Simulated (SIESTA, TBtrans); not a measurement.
**Transport through 9 atomic layers of GaAs(001), As-terminated, between Pd(100) leads (relaxed at zero bias, lead layers held)**

A study of how the conductance of 9 atomic layers of GaAs(001), As-terminated, between Pd(100) leads (relaxed at zero bias, lead layers held) changes with the level of theory. The current runs along the third cell vector; the first and last atoms are layers of the leads.

Main program and level: SIESTA 5.4.2 and TBtrans 5.4.2; PBE, numerical atomic orbitals (DZP), PseudoDojo norm-conserving files converted to PSML; other levels are named step by step, in the first sound run; inputs show where later runs differ.

In doubt: a PseudoDojo file used here is known to give poor structures and forces, which bears on pressures, cells, forces and phonons.

### Step 1. Set-up

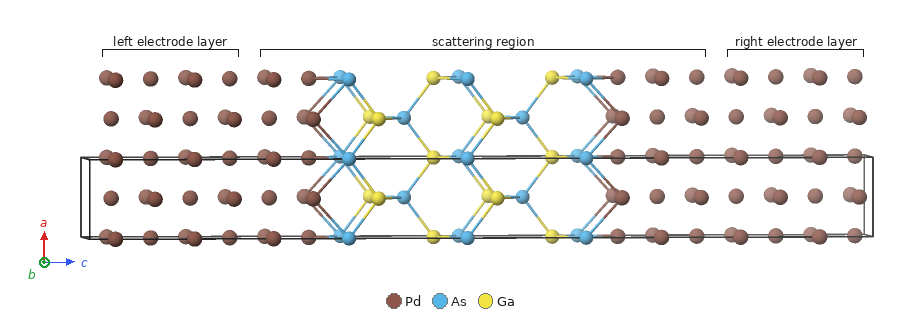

Start, viewed from the side, with the c axis across the page; palladium brown, arsenic blue, gallium yellow. 2×1×1 cells are drawn. Some periodic images of atoms are drawn too.

The cell holds 35 atoms: 26 Pd, 5 As and 4 Ga. Its edges and angles: a = 3.940 Å, b = 3.940 Å, c = 39.035 Å, α = 90.0°, β = 90.0°, γ = 90.0°. Regions: left electrode layer, 8 atoms (8 Pd); scattering region, 19 atoms (10 Pd, 5 As and 4 Ga); right electrode layer, 8 atoms (8 Pd). The structure's axis is c.

### Step 2. Relaxing the channel

Contact distances set the coupling to the leads, so they are relaxed before any transport step; the lead layers are held so that they stay copies of the electrode cell.

Contents of RELAX.fdf:

```
SystemLabel RELAX
NumberOfAtoms 35
NumberOfSpecies 3
%block ChemicalSpeciesLabel
  1 46 Pd
  2 33 As
  3 31 Ga
%endblock ChemicalSpeciesLabel
LatticeConstant 1.0 Ang
%block LatticeVectors
  3.940000 0.000000 0.000000
  0.000000 3.940000 0.000000
  0.000000 0.000000 39.035142
%endblock LatticeVectors
AtomicCoordinatesFormat Ang
%block AtomicCoordinatesAndAtomicSpecies
  0.000000 0.000000 0.985000 1
  1.970000 1.970000 0.985000 1
  1.970000 0.000000 2.955000 1
  0.000000 1.970000 2.955000 1
  0.000000 0.000000 4.925000 1
  1.970000 1.970000 4.925000 1
  1.970000 0.000000 6.895000 1
  0.000000 1.970000 6.895000 1
  0.000000 0.000000 8.865000 1
  1.970000 1.970000 8.865000 1
  1.970000 0.000000 10.835000 1
  0.000000 1.970000 10.835000 1
  0.000000 0.000000 12.622372 2
  1.970000 0.000000 14.099922 3
  1.970000 1.970000 15.577472 2
  0.000000 1.970000 17.055021 3
  0.000000 0.000000 18.532571 2
  1.970000 0.000000 20.010121 3
  1.970000 1.970000 21.487670 2
  0.000000 1.970000 22.965220 3
  0.000000 0.000000 24.442770 2
  1.970000 0.000000 26.230142 1
  0.000000 1.970000 26.230142 1
  0.000000 0.000000 28.200142 1
  1.970000 1.970000 28.200142 1
  1.970000 0.000000 30.170142 1
  0.000000 1.970000 30.170142 1
  0.000000 0.000000 32.140142 1
  1.970000 1.970000 32.140142 1
  1.970000 0.000000 34.110142 1
  0.000000 1.970000 34.110142 1
  0.000000 0.000000 36.080142 1
  1.970000 1.970000 36.080142 1
  1.970000 0.000000 38.050142 1
  0.000000 1.970000 38.050142 1
%endblock AtomicCoordinatesAndAtomicSpecies
XC.Functional GGA
XC.Authors PBE
PAO.BasisSize DZP
PAO.EnergyShift 0.01 Ry
PAO.SplitNorm 0.15
Mesh.Cutoff 200 Ry
ElectronicTemperature 1200 K
Spin non-polarized
MaxSCFIterations 100
SCF.MustConverge false
SCF.DM.Tolerance 0.001
SCF.H.Tolerance 0.01 eV
SCF.Mixer.Method Pulay
SCF.Mixer.Weight 0.1
SCF.Mixer.History 8
WriteMullikenPop 1
%block kgrid.MonkhorstPack
  4 0 0 0.0
  0 4 0 0.0
  0 0 1 0.0
%endblock kgrid.MonkhorstPack
Diag.ParallelOverK true
MD.TypeOfRun Broyden
MD.Steps 14
MD.MaxForceTol 0.1 eV/Ang
MD.MaxDispl 0.15 Ang
Geometry.Must.Converge false
WriteForces true
WriteMDXmol true
%block Geometry.Constraints
  atom [1 -- 8]
  atom [28 -- 35]
%endblock Geometry.Constraints
```

Run with:

```console
$ OMP_NUM_THREADS=1 mpirun -n 4 siesta RELAX.fdf > relax.out
```

Log:

```text
[set-up: chosen lines alone; mixer, timer, moment and ruler lines and repeats of a warning are left out throughout]
                           *  WELCOME TO SIESTA  *
reinit: Reading from file RELAX.fdf
reinit: System Label: RELAX
Semicore shell(s) with  8 electrons included in the valence for Pd
Semicore shell(s) with 10 electrons included in the valence for As
Semicore shell(s) with 10 electrons included in the valence for Ga
%block PAO.Basis                 # Define Basis set
# WARNING: This information might be incomplete!
Pd                    5                    # Species label, number of l-shells
 n=4   0   1                         # n, l, Nzeta
   2.568
   1.000
 n=5   0   2                         # n, l, Nzeta
   7.504      5.540
   1.000      1.000
 n=4   1   1                         # n, l, Nzeta
   2.914
   1.000
 n=5   1   1                         # n, l, Nzeta
   7.504
   1.000
 n=4   2   2                         # n, l, Nzeta
   4.908      3.224
   1.000      1.000
As                    4                    # Species label, number of l-shells
 n=4   0   2                         # n, l, Nzeta
   4.878      3.442
   1.000      1.000
 n=4   1   2                         # n, l, Nzeta
   6.330      4.543
   1.000      1.000
 n=3   2   1                         # n, l, Nzeta
   2.547
   1.000
 n=4   2   1                         # n, l, Nzeta
   6.330
   1.000
Ga                    4                    # Species label, number of l-shells
 n=4   0   2                         # n, l, Nzeta
   5.761      4.135
   1.000      1.000
 n=4   1   2                         # n, l, Nzeta
   7.969      5.866
   1.000      1.000
 n=3   2   1                         # n, l, Nzeta
   3.094
   1.000
 n=4   2   1                         # n, l, Nzeta
   7.969
   1.000
%endblock PAO.Basis
siesta: System type = bulk
initatomlists: Number of atoms, orbitals, and projectors:     35   656   630
redata: Spin configuration                          = none
redata: Mesh Cutoff                                 =   200.0000 Ry
redata: Max. number of SCF Iter                     =      100
Total number of electrons:   595.000000
siesta: k-grid: Number of k-points = 11
  [ 1 -- 8 ]
  [ 28 -- 35 ]
                        Begin Broyden opt. move =      0
Attempting to read DM from file... Failed...
InitMesh: MESH = 36 x 36 x 360 = 466560
InitMesh: Mesh cutoff (required, used) =   200.000   230.736 Ry
[...]
iscf     Eharris(eV)        E_KS(eV)     FreeEng(eV)     dDmax    Ef(eV) dHmax(eV)
   scf:    1  -117949.410412  -118403.175942  -118404.757479  1.025044 -4.731119 89.464107
   scf:    2   225103.496848    -6611.753971    -6612.938475  4.715963 -0.364620**********
   scf:    3  -105982.526076  -117797.947143  -117799.102163  4.676764 -3.979915171.732250
   scf:    4  -118679.541964  -118551.970687  -118553.590143  0.275229 -4.662497 37.199537
   scf:    5  -118548.038101  -118552.224001  -118553.851010  0.024322 -4.671002 35.251342
   scf:    6  -118549.394639  -118553.474618  -118555.102308  0.012112 -4.672212 34.580710
   scf:    7  -118570.745661  -118574.662373  -118576.294948  0.074317 -4.718801  8.882554
   scf:    8  -118575.799208  -118575.566007  -118577.195837  0.008728 -4.722734 10.985898
   scf:    9  -118568.830379  -118573.986675  -118575.617511  0.025098 -4.741197 13.003671
   scf:   10  -118573.039634  -118575.684828  -118577.327351  0.046612 -4.790972 12.390090
   scf:   11  -118561.643954  -118574.863758  -118576.501758  0.040326 -4.828583 15.190891
   scf:   12  -118578.118635  -118578.451281  -118580.085768  0.019489 -4.828180  1.356079
[... 101 or more further cycles, with the geometry moves between them ...]
   scf:    8  -118578.962972  -118578.959100  -118580.524642  0.001847 -4.821675  0.453939
   scf:    9  -118578.957119  -118578.961634  -118580.527223  0.000800 -4.821398  0.259152
   scf:   10  -118578.961708  -118578.962723  -118580.528533  0.000560 -4.821156  0.095234
   scf:   11  -118578.960445  -118578.962032  -118580.528172  0.000453 -4.820485  0.177561
   scf:   12  -118578.962758  -118578.962788  -118580.528882  0.000290 -4.820622  0.052721
   scf:   13  -118578.962300  -118578.962601  -118580.528996  0.000389 -4.820350  0.022374
   scf:   14  -118578.962683  -118578.962650  -118580.529012  0.000064 -4.820414  0.015247
   scf:   15  -118578.962551  -118578.962607  -118580.529027  0.000193 -4.820392  0.015217
   scf:   16  -118578.962472  -118578.962548  -118580.529031  0.000093 -4.820356  0.018213
   scf:   17  -118578.962523  -118578.962546  -118580.529033  0.000064 -4.820361  0.016499
   scf:   18  -118578.962462  -118578.962511  -118580.529040  0.000109 -4.820334  0.015493
   scf:   19  -118578.962502  -118578.962510  -118580.529045  0.000037 -4.820333  0.005671
SCF Convergence by DM+H criterion
max |DM_out - DM_in|         :     0.0000374071
max |H_out - H_in|      (eV) :     0.0056707035
SCF cycle converged after 19 iterations
[...]
siesta: E_KS(eV) =          -118578.9625
[...]
Max    0.085145    constrained
[...]
outcoor: Relaxed atomic coordinates (Ang):
[...]
siesta: Final energy (eV):
siesta:  Band Struct. =  -18276.082596
siesta:       Kinetic =   49331.338700
siesta:       Hartree =  141309.336143
siesta:         Edftu =       0.000000
siesta:       Eso     =       0.000000
siesta:    Ext. field =       0.000000
siesta:         Exch. =  -19342.324919
siesta:         Corr. =   -1133.459744
siesta:     Bulk bias =       0.000000
siesta:   Exch.-corr. =  -20475.784663
siesta:  Ion-electron = -334199.738183
siesta:       Ion-ion =   45455.885493
siesta:       Ekinion =       0.000000
siesta: D3 dispersion =       0.000000
siesta:         Total = -118578.962510
siesta:         Fermi =      -4.820333
[...]
WARNING: BASIS_ENTHALPY and BASIS_HARRIS_ENTHALPY files are deprecated. They will be removed in future releases.
[...]
Job completed
Job completed
```

Wall time 13 min (4 MPI ranks of Arm Neoverse V1, shared host); peak memory 1.4 GiB.

Relaxation path:

```tsv
step	energy less that of the first step (eV)
1	0.0000
2	-0.1734
3	-0.4593
4	-0.4360
```

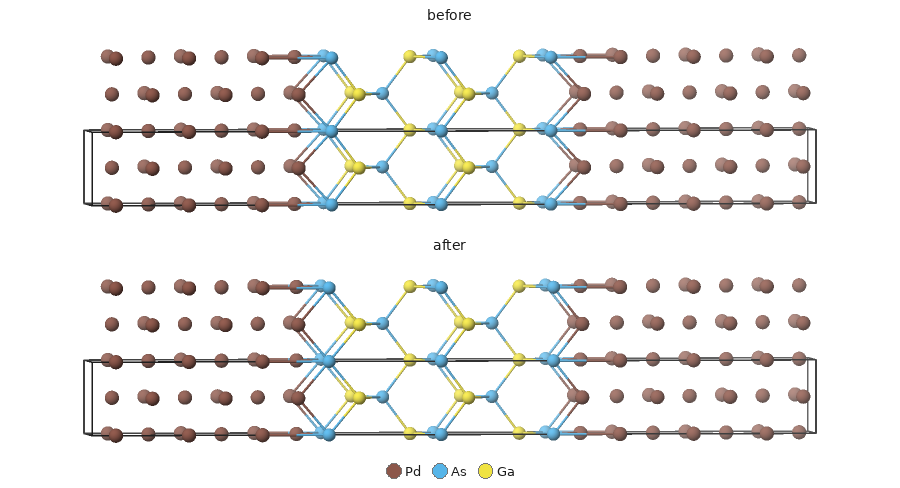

Before and after, at one scale.

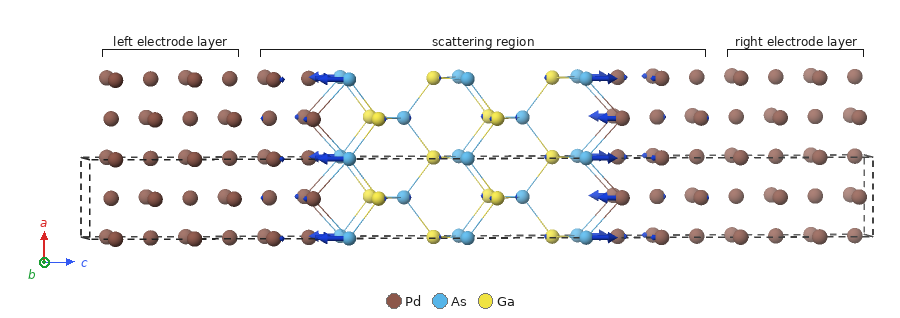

Displacements in the relaxation, exaggerated; the longest in the cell stands for 0.14 Å. 2×1×1 cells are drawn. Some periodic images of atoms are drawn too.

The atoms that moved most (Å):

```tsv
atom	dx	dy	dz	length
As13	0.000	0.000	-0.141	0.141
As21	0.000	0.000	0.141	0.141
Pd22	0.000	0.000	-0.102	0.102
Pd12	0.000	0.000	0.101	0.101
Pd9	0.000	0.000	0.028	0.028
Pd24	0.000	0.000	-0.028	0.028
Pd11	0.000	0.000	-0.021	0.021
Pd23	0.000	0.000	0.020	0.020
```

The relaxed structure:

```xyz
35
Lattice="3.9400 0.0000 0.0000 0.0000 3.9400 0.0000 0.0000 0.0000 39.0351" Properties=species:S:1:pos:R:3 pbc="T T T"
Pd    0.0000    0.0000    0.9850
Pd    1.9700    1.9700    0.9850
Pd    1.9700    0.0000    2.9550
Pd    0.0000    1.9700    2.9550
Pd    0.0000    0.0000    4.9250
Pd    1.9700    1.9700    4.9250
Pd    1.9700    0.0000    6.8950
Pd    0.0000    1.9700    6.8950
Pd    0.0000    0.0000    8.8933
Pd    1.9700    1.9700    8.8512
Pd    1.9700    0.0000   10.8139
Pd    0.0000    1.9700   10.9360
As    0.0000    0.0000   12.4810
Ga    1.9700    0.0000   14.1127
As    1.9700    1.9700   15.5868
Ga    0.0000    1.9700   17.0664
As    0.0000    0.0000   18.5330
Ga    1.9700    0.0000   19.9991
As    1.9700    1.9700   21.4788
Ga    0.0000    1.9700   22.9527
As    0.0000    0.0000   24.5836
Pd    1.9700    0.0000   26.1286
Pd    0.0000    1.9700   26.2504
Pd    0.0000    0.0000   28.1723
Pd    1.9700    1.9700   28.2150
Pd    1.9700    0.0000   30.1791
Pd    0.0000    1.9700   30.1668
Pd    0.0000    0.0000   32.1401
Pd    1.9700    1.9700   32.1401
Pd    1.9700    0.0000   34.1101
Pd    0.0000    1.9700   34.1101
Pd    0.0000    0.0000   36.0801
Pd    1.9700    1.9700   36.0801
Pd    1.9700    0.0000   38.0501
Pd    0.0000    1.9700   38.0501
```

Numbers from this step:

```
free energy                            : -118580.5290 eV
Fermi energy                           : -4.820 eV
orbitals                               : 656
largest force component on a free atom : 0.08514 eV/Å
geometry steps                         : 5
```

The path lists 4 of the run's 5 geometries; the energy of the last one is missing from the table. From the first geometry to the last the energy changes by -0.469 eV.

### Step 3. Bulk run of the lead

This step: PBE, numerical atomic orbitals (DZP), PseudoDojo norm-conserving files converted to PSML; periodic bulk run (SIESTA 5.4.2).

System of this step: principal layer of the lead. The cell holds 8 atoms: 8 Pd. Its edges and angles: a = 3.940 Å, b = 3.940 Å, c = 7.880 Å, α = 90.0°, β = 90.0°, γ = 90.0°. The structure's axis is c.

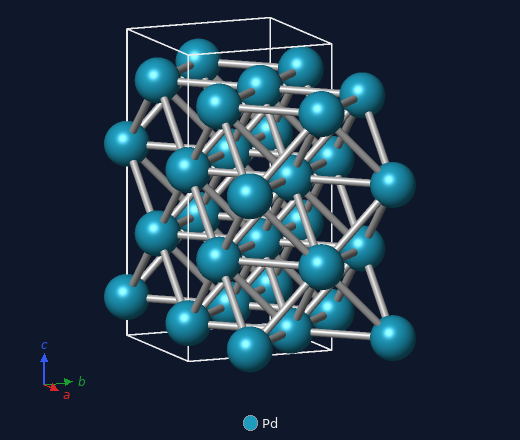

The cell of this step (palladium blue). 2×1×1 cells are drawn. Some periodic images of atoms are drawn too.

The half-infinite leads enter through self-energies, which come from the Hamiltonian of one bulk principal layer. This run also gives the lead's Fermi level, to which the junction is matched.

Contents of ELEC.fdf:

```
SystemLabel ELEC
NumberOfAtoms 8
NumberOfSpecies 3
%block ChemicalSpeciesLabel
  1 46 Pd
  2 33 As
  3 31 Ga
%endblock ChemicalSpeciesLabel
LatticeConstant 1.0 Ang
%block LatticeVectors
  3.940000 0.000000 0.000000
  0.000000 3.940000 0.000000
  0.000000 0.000000 7.880000
%endblock LatticeVectors
AtomicCoordinatesFormat Ang
%block AtomicCoordinatesAndAtomicSpecies
  0.000000 0.000000 0.985000 1
  1.970000 1.970000 0.985000 1
  1.970000 0.000000 2.955000 1
  0.000000 1.970000 2.955000 1
  0.000000 0.000000 4.925000 1
  1.970000 1.970000 4.925000 1
  1.970000 0.000000 6.895000 1
  0.000000 1.970000 6.895000 1
%endblock AtomicCoordinatesAndAtomicSpecies
XC.Functional GGA
XC.Authors PBE
PAO.BasisSize DZP
PAO.EnergyShift 0.01 Ry
PAO.SplitNorm 0.15
Mesh.Cutoff 300 Ry
ElectronicTemperature 300 K
Spin non-polarized
MaxSCFIterations 200
SCF.MustConverge true
SCF.DM.Tolerance 0.0001
SCF.H.Tolerance 0.001 eV
SCF.Mixer.Method Pulay
SCF.Mixer.Weight 0.05
SCF.Mixer.History 10
WriteMullikenPop 1
%block kgrid.MonkhorstPack
  8 0 0 0.0
  0 8 0 0.0
  0 0 12 0.0
%endblock kgrid.MonkhorstPack
Diag.ParallelOverK true
TS.HS.Save true
TS.DE.Save true
```

Run with:

```console
$ OMP_NUM_THREADS=1 mpirun -n 4 siesta ELEC.fdf > periodic.lead.out
```

Log:

```text
[set-up: chosen lines alone; mixer, timer, moment and ruler lines and repeats of a warning are left out throughout]
                           *  WELCOME TO SIESTA  *
reinit: Reading from file ELEC.fdf
reinit: System Label: ELEC
Semicore shell(s) with  8 electrons included in the valence for Pd
Semicore shell(s) with 10 electrons included in the valence for As
Semicore shell(s) with 10 electrons included in the valence for Ga
%block PAO.Basis                 # Define Basis set
# WARNING: This information might be incomplete!
Pd                    5                    # Species label, number of l-shells
 n=4   0   1                         # n, l, Nzeta
   2.568
   1.000
 n=5   0   2                         # n, l, Nzeta
   7.504      5.540
   1.000      1.000
 n=4   1   1                         # n, l, Nzeta
   2.914
   1.000
 n=5   1   1                         # n, l, Nzeta
   7.504
   1.000
 n=4   2   2                         # n, l, Nzeta
   4.908      3.224
   1.000      1.000
As                    4                    # Species label, number of l-shells
 n=4   0   2                         # n, l, Nzeta
   4.878      3.442
   1.000      1.000
 n=4   1   2                         # n, l, Nzeta
   6.330      4.543
   1.000      1.000
 n=3   2   1                         # n, l, Nzeta
   2.547
   1.000
 n=4   2   1                         # n, l, Nzeta
   6.330
   1.000
Ga                    4                    # Species label, number of l-shells
 n=4   0   2                         # n, l, Nzeta
   5.761      4.135
   1.000      1.000
 n=4   1   2                         # n, l, Nzeta
   7.969      5.866
   1.000      1.000
 n=3   2   1                         # n, l, Nzeta
   3.094
   1.000
 n=4   2   1                         # n, l, Nzeta
   7.969
   1.000
%endblock PAO.Basis
siesta: System type = bulk
initatomlists: Number of atoms, orbitals, and projectors:      8   152   144
redata: Spin configuration                          = none
redata: Mesh Cutoff                                 =   300.0000 Ry
redata: Max. number of SCF Iter                     =      200
Total number of electrons:   144.000000
siesta: k-grid: Number of k-points = 424
Attempting to read DM from file... Failed...
InitMesh: MESH = 48 x 48 x 90 = 207360
InitMesh: Mesh cutoff (required, used) =   300.000   360.524 Ry
[...]
iscf     Eharris(eV)        E_KS(eV)     FreeEng(eV)     dDmax    Ef(eV) dHmax(eV)
   scf:    1   -29450.066745   -29485.292289   -29485.331885  0.466571 -4.824968  2.659064
   scf:    2   -29486.029108   -29485.668582   -29485.708199  0.018758 -4.911695  2.321378
   scf:    3   -29487.309479   -29486.851105   -29486.894308  0.125806 -5.512921  0.027051
   scf:    4   -29486.844147   -29486.848242   -29486.892102  0.005801 -5.543916  0.088212
   scf:    5   -29486.850481   -29486.850116   -29486.894755  0.006351 -5.534620  0.002425
   scf:    6   -29486.848281   -29486.849373   -29486.894194  0.002843 -5.549142  0.050518
   scf:    7   -29486.850560   -29486.850156   -29486.894755  0.002949 -5.534422  0.003205
   scf:    8   -29486.850127   -29486.850142   -29486.894756  0.000171 -5.535401  0.000379
mix: Pulay -- inversion failed, > SVD [rank/size] 4 / 7
   scf:    9   -29486.850152   -29486.850147   -29486.894757  0.000037 -5.535517  0.000171
SCF Convergence by DM+H criterion
max |DM_out - DM_in|         :     0.0000367673
max |H_out - H_in|      (eV) :     0.0001705823
SCF cycle converged after 9 iterations
[...]
siesta: E_KS(eV) =           -29486.8501
[...]
Max    0.006461    constrained
[...]
siesta: Final energy (eV):
siesta:  Band Struct. =   -4726.571936
siesta:       Kinetic =    9874.526635
siesta:       Hartree =    5747.681278
siesta:         Edftu =       0.000000
siesta:       Eso     =       0.000000
siesta:    Ext. field =       0.000000
siesta:         Exch. =   -4340.853594
siesta:         Corr. =    -261.008606
siesta:     Bulk bias =       0.000000
siesta:   Exch.-corr. =   -4601.862201
siesta:  Ion-electron =  -22291.705460
siesta:       Ion-ion =  -18215.490399
siesta:       Ekinion =       0.000000
siesta: D3 dispersion =       0.000000
siesta:         Total =  -29486.850147
siesta:         Fermi =      -5.535517
[...]
WARNING: BASIS_ENTHALPY and BASIS_HARRIS_ENTHALPY files are deprecated. They will be removed in future releases.
[...]
Mulliken Atomic Populations:
Atom #   charge [q] valence [e]  Species
     1     0.000000   18.000000  Pd
     2     0.000000   18.000000  Pd
     3     0.000000   18.000000  Pd
     4     0.000000   18.000000  Pd
     5    -0.000000   18.000000  Pd
     6    -0.000000   18.000000  Pd
     7    -0.000000   18.000000  Pd
     8    -0.000000   18.000000  Pd
--------------------
 Total    -0.000000
[...]
Job completed
Job completed
```

The job ended after 34 s (4 MPI ranks; peak memory 0.89 GiB).

This step gave:

| Property | Result |
| --- | --- |
| free energy | -29486.8948 eV |
| Fermi energy | -5.536 eV |
| orbitals | 152 |
| largest coupling past the next principal layer | 0 eV |

SIESTA lists orbital radii in bohr. The longest on the lead's atoms, 7.50 bohr, is 3.97 Å, so two such orbitals overlap up to 7.94 Å; the nearest atoms of layers two apart are 10.05 Å apart. The projectors of the pseudopotentials let the Hamiltonian reach a little farther than the overlap.

The open system couples each principal layer to its neighbours alone. The stored Hamiltonian has no element past the next layer.

(Part 1 of 3 ends here.)

[Logs are printed without paths, hosts, clocks, repeated set-up lines and the standing remarks that a program may print on its own settings, such as how far it seeks lower states.]

[Hosts, paths, dates, database ids (printed as entryN), source tags and the programs' standing remarks are cut or masked in the printed files.]

[The hand estimate by Mott's formula is printed only where it lies within 25 % of the full integral.]
